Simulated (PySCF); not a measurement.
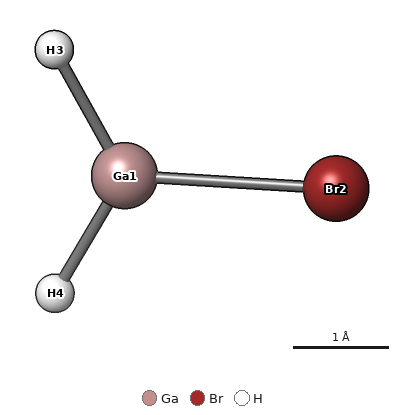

**Figure 1.** The structure (ball-and-stick view, seen at a tilt; atoms are numbered from 1 in the order of the input). Sticks mark near contacts. Bond lengths as drawn: Br–Ga 2.26 Å and Ga–H 1.55 to 1.56 Å.

NMR shielding calculation of GaH2Br

GaH2Br, SMILES [GaH2][Br], computed with GIAO B97-2/pcSseg-1 NMR shielding, non-relativistic, gas phase (PySCF 2.14.0).

Some settings of this run were made unusual or wrong on purpose. The geometry comes from this level: GFN2-xTB. Figures and captions count atoms from 1; the log counts them from 0 in places.

**Input**
```
{"job": {"kind": "nmr", "xc": "B97-2", "basis": "pcSseg-1", "pop": true, "scf": {"guess": "random", "max_cycle": 91}}, "charge": 0, "multiplicity": 1}
Ga    -0.181889     0.041164     0.075113
Br     1.991050    -0.428470    -0.356182
H     -0.524481     1.323777     0.885851
H     -1.274446    -0.931698    -0.451304
```

The first line tells a small driver script what to run in PySCF; the rest is the geometry in Å.

Run on 1 CPU thread, shared host.

Launched with:
```bash
OMP_NUM_THREADS=1 python <driver script> task.json out
```

**What the program printed**
```
start from random orthonormal orbitals
final grid: 37112 points
cycle   1  E = -4417.0757154591  dE = -2.728e+03  |g| = 4.871e+01  |ddm| = 1.048e+02
cycle   2  E = -4151.2683341318  dE =  2.658e+02  |g| = 2.870e+01  |ddm| = 1.362e+02
cycle   3  E = -4315.4396700834  dE = -1.642e+02  |g| = 2.721e+01  |ddm| = 1.371e+02
cycle   4  E = -4476.9619308255  dE = -1.615e+02  |g| = 1.557e+01  |ddm| = 1.760e+01
cycle   5  E = -4499.0429778990  dE = -2.208e+01  |g| = 4.390e+00  |ddm| = 8.818e+00
cycle   6  E = -4500.8904290951  dE = -1.847e+00  |g| = 4.944e-01  |ddm| = 4.049e+00
cycle   7  E = -4500.8557055421  dE =  3.472e-02  |g| = 6.891e-01  |ddm| = 1.279e+00
cycle   8  E = -4500.9508001693  dE = -9.509e-02  |g| = 8.191e-02  |ddm| = 7.820e-01
cycle   9  E = -4500.9518849022  dE = -1.085e-03  |g| = 2.441e-02  |ddm| = 8.044e-02
cycle  10  E = -4500.9520508471  dE = -1.659e-04  |g| = 3.149e-03  |ddm| = 2.883e-02
cycle  11  E = -4500.9520539062  dE = -3.059e-06  |g| = 5.463e-04  |ddm| = 4.042e-03
cycle  12  E = -4500.9520540110  dE = -1.047e-07  |g| = 8.879e-05  |ddm| = 9.426e-04
cycle  13  E = -4500.9520540135  dE = -2.546e-09  |g| = 7.686e-06  |ddm| = 1.334e-04
cycle  14  E = -4500.9520540135  dE = -2.819e-11  |g| = 8.150e-07  |ddm| = 1.423e-05
converged SCF energy = -4500.9520540135

GIAO shielding tensors (ppm)
atom      isotropic    diamagn.    paramagn.     s11        s22        s33       span
  0 Ga    1194.282    2637.782   -1443.501   1074.274   1216.435   1292.136    217.862
  1 Br    2419.417    3126.786    -707.369   1765.848   2550.298   2942.104   1176.256
  2 H       25.303      27.057      -1.753     19.858     19.866     36.185     16.327
  3 H       25.311      27.080      -1.769     19.854     19.872     36.206     16.352
```

**Outcome**

```tsv
quantity	value
outcome	converged
total energy	−4500.952054 hartree
HOMO	−7.91 eV
LUMO	−1.88 eV
dipole moment	1.42 D
isotropic shielding, Ga	1194.3 ppm
isotropic shielding, Br	2419.4 ppm
isotropic shielding, H	25.3 ppm
wall time	5.2 s
peak memory	0.51 GiB
```

**Diagnosis**

Some settings of this run were drawn to be unusual or wrong. It converged; results that depend on the unusual settings are not reference values. Spin–orbit coupling is left out, which matters for the heavy atoms.

Hardware used: one thread of Intel Xeon Platinum 8488C. The machine was shared with other jobs.
